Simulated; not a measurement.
# SrHfGa3 (element-swapped structure): how the settings move a single-point run, part 2 of 2

How sensitive is a single-point run of SrHfGa3 (element-swapped structure) to its settings? A reference run comes first, then four runs with altered input.

Reference level DFT r2SCAN+U, plane waves, PAW, scalar-relativistic, no spin polarisation. The steps go on from the part before.

### Step 4. Variant: mp_grid.grid [3, 3, 3], xc pbesol

File input.yaml:

```yaml
crystal:
  lattice:
    - [4.637572, 0.0, 0.0]
    - [0.0, 4.637572, 0.0]
    - [0.0, 0.0, 4.637572]
  atoms:
    - { symbol: Ga, position: [0.5, 0.0, 0.0] }
    - { symbol: Ga, position: [0.0, 0.5, 0.0] }
    - { symbol: Ga, position: [0.0, 0.0, 0.5] }
    - { symbol: Sr, position: [0.5, 0.5, 0.5] }
    - { symbol: Hf, position: [0.0, 0.0, 0.0] }
  symmetry: { tolerance: 0.0003 }
kpoints:
  mp_grid: { grid: [3, 3, 3], shift: [0, 0, 0] }
magnetization:
  spin_polarized: false
scf:
  occupations: { method: cold, width: 0.2156 }
hamiltonian:
  pseudopotentials: { kind: paw }
  xc: pbesol
  hubbard:
    projectors: all-electron-ortho-atomic
    sites: [{ species: Ga, l: d, u_eff: 6.0 }]
basis:
  ecutwfc: 500
output:
  forces: true
  stress: true
  eigenvalues: true
```

Run with:

```sh
> dft run input.yaml --threads 1 --pin off --max-ram 2560MiB --backend cpu --events-out ev --progress --plain --runs-dir out
```

Standard output (excerpt; [...] marks lines left out):

```text
Warning: RAYON_NUM_THREADS=1 ignored (pool sized by the plan → 1); use --threads N
Ga: projections on atomic orbitals take those of the free atom [Ar] 3d10 4s2 4p1, of charge +0.00 (hamiltonian.pseudopotentials.projection_atoms); the dataset's partial waves leave at most 1.1e-6 of an orbital's norm unspanned inside its sphere
Sr: projections on atomic orbitals take those of the free atom [Ar 3d10] 4s2 4p6 5s2, of charge +0.00 (hamiltonian.pseudopotentials.projection_atoms); the dataset's partial waves leave at most 2.8e-6 of an orbital's norm unspanned inside its sphere
Hf: projections on atomic orbitals take those of the free atom [Kr 4d10] 4f14 5s2 5p6 5d2 6s2, of charge +0.00 (hamiltonian.pseudopotentials.projection_atoms); the dataset's partial waves leave at most 4.9e-5 of an orbital's norm unspanned inside its sphere
[...]
Pseudopotentials: kind: paw
[...]
SCF converged after 10 iterations
Stability not checked: this state was not tested for a lower state beside it, because cold or Methfessel-Paxton smearing, or corrected tetrahedra, fill the levels in a way that the test cannot read (fill_not_monotonic; see scf.lower_state_search)
Free energy (F): -30317.008911 eV
[...]
E sigma→0 (E₀):  -30316.994836 eV
Entropy (-TS):   -0.042224 eV (-8.445 meV/atom)
Fermi energy:    12.195169 eV
[...]
--- Forces (eV/Å), atoms counted from 1 ---
  atom   1  Ga     0.00000000    -0.00000000     0.00000000
  atom   2  Ga     0.00000000     0.00000000     0.00000000
  atom   3  Ga     0.00000000     0.00000000     0.00000000
  atom   4  Sr     0.00000000     0.00000000     0.00000000
  atom   5  Hf    -0.00000000     0.00000000     0.00000000
[...]
--- Stress (GPa, compression-positive) ---
       28.783523       0.000000       0.000000
        0.000000      28.783523       0.000000
        0.000000       0.000000      28.783523
  P = ⅓ Tr σ = 28.7835 GPa (287.835 kbar)
--- Band table (eV) ---
[...]
Occupation matrices written to <dir>
```

It took 4.4 s on 1 thread of Arm Neoverse V2, shared host; peak memory 0.39 GiB.

Total energies don't compare across a change of functional; pressure, gap, moments and forces, where computed, barely move. Cost: 4.4 s against 12 s.

### Step 5. Changing settings: xc pbesol, hubbard.sites [{species: Hf, l: d, u_eff: 3.0}], hubbard.double_counting fll, projectors left out

File input.yaml:

```yaml
crystal:
  lattice:
    - [4.637572, 0.0, 0.0]
    - [0.0, 4.637572, 0.0]
    - [0.0, 0.0, 4.637572]
  atoms:
    - { symbol: Ga, position: [0.5, 0.0, 0.0] }
    - { symbol: Ga, position: [0.0, 0.5, 0.0] }
    - { symbol: Ga, position: [0.0, 0.0, 0.5] }
    - { symbol: Sr, position: [0.5, 0.5, 0.5] }
    - { symbol: Hf, position: [0.0, 0.0, 0.0] }
  symmetry: { tolerance: 0.0003 }
kpoints:
  mp_grid: { grid: [4, 4, 4], shift: [0, 0, 0] }
magnetization:
  spin_polarized: false
scf:
  occupations: { method: cold, width: 0.2156 }
hamiltonian:
  pseudopotentials: { kind: paw }
  xc: pbesol
  hubbard: { sites: [{ species: Hf, l: d, u_eff: 3.0 }], double_counting: fll }
basis:
  ecutwfc: 500
output:
  forces: true
  stress: true
  eigenvalues: true
```

Run with:

```sh
> dft run input.yaml --threads 1 --pin off --max-ram 2560MiB --backend cpu --events-out ev --progress --plain --runs-dir out
```

Standard output (excerpt; [...] marks lines left out):

```text
Warning: RAYON_NUM_THREADS=1 ignored (pool sized by the plan → 1); use --threads N
Ga: projections on atomic orbitals take those of the free atom [Ar] 3d10 4s2 4p1, of charge +0.00 (hamiltonian.pseudopotentials.projection_atoms); the dataset's partial waves leave at most 1.1e-6 of an orbital's norm unspanned inside its sphere
Sr: projections on atomic orbitals take those of the free atom [Ar 3d10] 4s2 4p6 5s2, of charge +0.00 (hamiltonian.pseudopotentials.projection_atoms); the dataset's partial waves leave at most 2.8e-6 of an orbital's norm unspanned inside its sphere
Hf: projections on atomic orbitals take those of the free atom [Kr 4d10] 4f14 5s2 5p6 5d2 6s2, of charge +0.00 (hamiltonian.pseudopotentials.projection_atoms); the dataset's partial waves leave at most 4.9e-5 of an orbital's norm unspanned inside its sphere
[...]
[... 1 set-up line as earlier in the session ...]
[...]
SCF converged after 11 iterations
Stability not checked: this state was not tested for a lower state beside it, because cold or Methfessel-Paxton smearing, or corrected tetrahedra, fill the levels in a way that the test cannot read (fill_not_monotonic; see scf.lower_state_search)
Free energy (F): -30313.985358 eV
[...]
E sigma→0 (E₀):  -30313.979676 eV
Entropy (-TS):   -0.017045 eV (-3.409 meV/atom)
Fermi energy:    12.261854 eV
[...]
--- Forces (eV/Å), atoms counted from 1 ---
  atom   1  Ga    -0.00000000    -0.00000000    -0.00000000
  atom   2  Ga     0.00000000     0.00000000     0.00000000
  atom   3  Ga     0.00000000     0.00000000     0.00000000
  atom   4  Sr     0.00000000    -0.00000000    -0.00000000
  atom   5  Hf    -0.00000000     0.00000000    -0.00000000
[...]
--- Stress (GPa, compression-positive) ---
       27.218430       0.000000       0.000000
        0.000000      27.218430       0.000000
        0.000000       0.000000      27.218430
  P = ⅓ Tr σ = 27.2184 GPa (272.184 kbar)
--- Band table (eV; the first three rows and the last of 10) ---
[...]
Occupation matrices written to <dir>
```

Wall time 7.3 s (1 thread of Arm Neoverse V2, shared host); peak memory 0.45 GiB.

After a change of functional the difference of the totals has no physical meaning; the pressure goes from 29.0 to 27.2 GPa. The Hubbard U changed too. Cost: 11 SCF cycles against 10, 7.3 s against 12 s.

### Step 6. Changing settings: eigensolver.kind davidson, hubbard.sites [{species: Hf, l: d, u_eff: 4.0}], hubbard.double_counting fll, basis.precision f64, projectors left out

File input.yaml:

```yaml
crystal:
  lattice:
    - [4.637572, 0.0, 0.0]
    - [0.0, 4.637572, 0.0]
    - [0.0, 0.0, 4.637572]
  atoms:
    - { symbol: Ga, position: [0.5, 0.0, 0.0] }
    - { symbol: Ga, position: [0.0, 0.5, 0.0] }
    - { symbol: Ga, position: [0.0, 0.0, 0.5] }
    - { symbol: Sr, position: [0.5, 0.5, 0.5] }
    - { symbol: Hf, position: [0.0, 0.0, 0.0] }
  symmetry: { tolerance: 0.0003 }
kpoints:
  mp_grid: { grid: [4, 4, 4], shift: [0, 0, 0] }
magnetization:
  spin_polarized: false
scf:
  occupations: { method: cold, width: 0.2156 }
  eigensolver: { kind: davidson }
hamiltonian:
  pseudopotentials: { kind: paw }
  xc: r2scan
  hubbard: { sites: [{ species: Hf, l: d, u_eff: 4.0 }], double_counting: fll }
basis:
  ecutwfc: 500
  precision: f64
output:
  forces: true
  stress: true
  eigenvalues: true
```

Run with:

```sh
> dft run input.yaml --threads 1 --pin off --max-ram 2560MiB --backend cpu --events-out ev --progress --plain --runs-dir out
```

Standard output (excerpt; [...] marks lines left out):

```text
Warning: RAYON_NUM_THREADS=1 ignored (pool sized by the plan → 1); use --threads N
Ga: projections on atomic orbitals take those of the free atom [Ar] 3d10 4s2 4p1, of charge +0.00 (hamiltonian.pseudopotentials.projection_atoms); the dataset's partial waves leave at most 1.1e-6 of an orbital's norm unspanned inside its sphere
Sr: projections on atomic orbitals take those of the free atom [Ar 3d10] 4s2 4p6 5s2, of charge +0.00 (hamiltonian.pseudopotentials.projection_atoms); the dataset's partial waves leave at most 2.8e-6 of an orbital's norm unspanned inside its sphere
Hf: projections on atomic orbitals take those of the free atom [Kr 4d10] 4f14 5s2 5p6 5d2 6s2, of charge +0.00 (hamiltonian.pseudopotentials.projection_atoms); the dataset's partial waves leave at most 4.9e-5 of an orbital's norm unspanned inside its sphere
[...]
[... 1 set-up line as earlier in the session ...]
[...]
SCF converged after 12 iterations
Stability not checked: this state was not tested for a lower state beside it, because cold or Methfessel-Paxton smearing, or corrected tetrahedra, fill the levels in a way that the test cannot read (fill_not_monotonic; see scf.lower_state_search)
Free energy (F): -30651.948864 eV
[...]
E sigma→0 (E₀):  -30651.947507 eV
Entropy (-TS):   -0.004071 eV (-0.814 meV/atom)
Fermi energy:    12.276074 eV
[...]
--- Forces (eV/Å), atoms counted from 1 ---
  atom   1  Ga     0.00000000    -0.00000000     0.00000000
  atom   2  Ga     0.00000000     0.00000000     0.00000000
  atom   3  Ga     0.00000000    -0.00000000     0.00000000
  atom   4  Sr     0.00000000    -0.00000000     0.00000000
  atom   5  Hf    -0.00000000     0.00000000     0.00000000
[...]
--- Stress (GPa, compression-positive) ---
       31.386555      -0.000000       0.000000
        0.000000      31.386555       0.000000
        0.000000       0.000000      31.386555
  P = ⅓ Tr σ = 31.3866 GPa (313.866 kbar)
--- Band table (eV; the first three rows and the last of 10) ---
[...]
Occupation matrices written to <dir>
```

It took 16 s on 1 thread of Arm Neoverse V2, shared host; peak memory 0.63 GiB.

Changing the solver, Hubbard U and arithmetic precision moves the energy by +865.5 meV/atom, and the pressure goes from 29.0 to 31.4 GPa. The U term adds an energy of its own, so the shift says nothing about which run is better. Cost: 12 SCF cycles against 10.

### Step 7. All runs together

This closing draws on all 2 parts.

```tsv
run	ending	energy change	pressure (GPa)	gap (eV)	force (eV/Å)	cycles	time
reference	converged	0	29.0	0.00	0.00	10	12 s
1: ecutwfc 51.4 Ry	converged	-1.1 meV/atom	29.0	0.00	0.00	11	18 s
2: mp_grid.grid [3, 3, 3], xc pbesol	converged	not comparable	28.8	0.00	0.00	10	4.4 s
3: xc pbesol, hubbard.sites [{species: Hf, l: d, u_eff: 3.0}], hubbard.double_counting fll, projectors left out	converged	not comparable	27.2	0.00	0.00	11	7.3 s
4: eigensolver.kind davidson, hubbard.sites [{species: Hf, l: d, u_eff: 4.0}], hubbard.double_counting fll, basis.precision f64, projectors left out	converged	+865.5 meV/atom (U changed: no physical gain or loss)	31.4	0.00	0.00	12	16 s
```

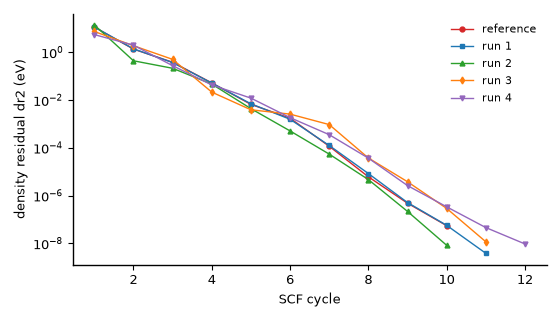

Residual by cycle in the longest SCF loop of each run; runs are numbered as in the table.

What this shows: «ecutwfc 51.4 Ry» moves the energy by -1.1 meV/atom. A changed U is a change of model: its shifts are not errors of convergence. Of the variants the dearest is «ecutwfc 51.4 Ry» (18 s), the cheapest «mp_grid.grid [3, 3, 3], xc pbesol» (4.4 s), on a shared host. The structure is not at rest: the sound run finds 29 GPa, so these are no properties of the relaxed crystal. 

The reference is no final answer either: it is run without spin, though an odd electron count or open d shells could carry moments; its mesh is coarse for a cell with so small a gap or none; the structure is made up and not relaxed.
